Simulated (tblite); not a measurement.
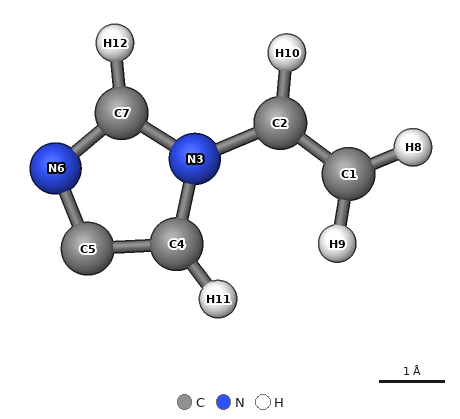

This is the input geometry for a relaxation of C5H5N2 (multiplicity 2). A ball-and-stick model, seen face on.

Computed with tblite 0.8.0, GFN2-xTB geometry optimisation, gas phase.

```xyz
12

C    -1.8940    0.5275   -0.3936
C    -1.0729   -0.0602    0.4596
N     0.3341   -0.1529    0.1796
C     0.9286    0.3297   -0.9278
C     2.2672    0.0199   -0.7756
N     2.4390   -0.6223    0.3830
C     1.2484   -0.7251    0.9750
H    -2.9514    0.6078   -0.1831
H    -1.4623    0.9326   -1.3062
H    -1.4366   -0.4877    1.3962
H     0.5202    0.8367   -1.7724
H     1.0809   -1.2066    1.9393
```

> Predict the outcome.

Over 29 geometry steps the energy falls by 25.5 kJ/mol. The largest move after the best rigid fit is that of H9, 0.23 Å. Largest moves by element: H 0.23 Å, C 0.11 Å, N 0.08 Å. Near-neighbour distances that change, for instance: C2–N3 1.438 → 1.387 Å, N3–C4 1.346 → 1.389 Å, N6–C7 1.334 → 1.304 Å, C4–C5 1.382 → 1.354 Å. Bond angles that change, for instance: C5–C4–H11 124.4° → 132.1°, N3–C4–H11 130.8° → 123.3°, C2–C1–H9 117.4° → 122.7°.

Step by step:

| step | E − E(0), kJ/mol |
| --- | --- |
| 0 | 0.00 |
| 1 | -14.93 |
| 2 | -17.43 |
| 3 | -19.19 |
| 4 | -20.24 |
| 5 | -21.04 |
| 6 | -22.04 |
| 7 | -22.77 |
| 8 | -23.20 |
| 9 | -23.44 |
| 10 | -23.68 |
| 11 | -23.99 |
| 12 | -24.33 |
| 13 | -24.61 |
| 14 | -24.87 |
| 15 | -25.10 |
| 16 | -25.25 |
| 17 | -25.31 |
| 18 | -25.36 |
| 19 | -25.41 |
| 20 | -25.45 |
| 21 | -25.48 |
| 22 | -25.49 |
| 23 | -25.49 |
| 24 | -25.50 |
| 25 | -25.51 |
| 26 | -25.51 |
| 27 | -25.51 |
| 28 | -25.52 |
| 29 | -25.52 |

Final geometry:

```xyz
12

C    -1.9372    0.5312   -0.3813
C    -1.0350   -0.0359    0.4050
N     0.3235   -0.1320    0.1433
C     1.0342    0.3249   -0.9590
C     2.3172   -0.0269   -0.7085
N     2.4466   -0.6610    0.4569
C     1.2456   -0.7200    0.9622
H    -2.9717    0.5586   -0.0945
H    -1.6854    0.9824   -1.3241
H    -1.3105   -0.4847    1.3510
H     0.5788    0.8336   -1.7795
H     0.9950   -1.1708    1.9024
```

After the run, drawn alike:

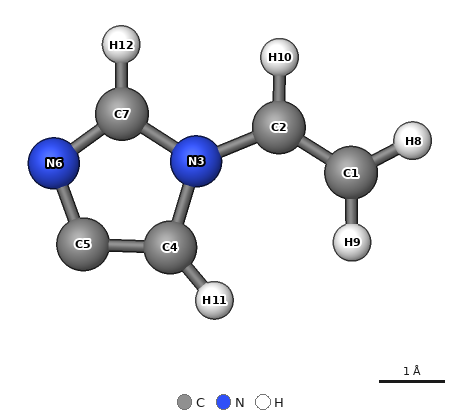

The GFN2-xTB geometry optimisation behind this (12 atoms in its input) took 0.1 s of wall time on one thread of Arm Neoverse V2, with a peak memory of 0.18 GiB. The host was shared, so the time is rough.
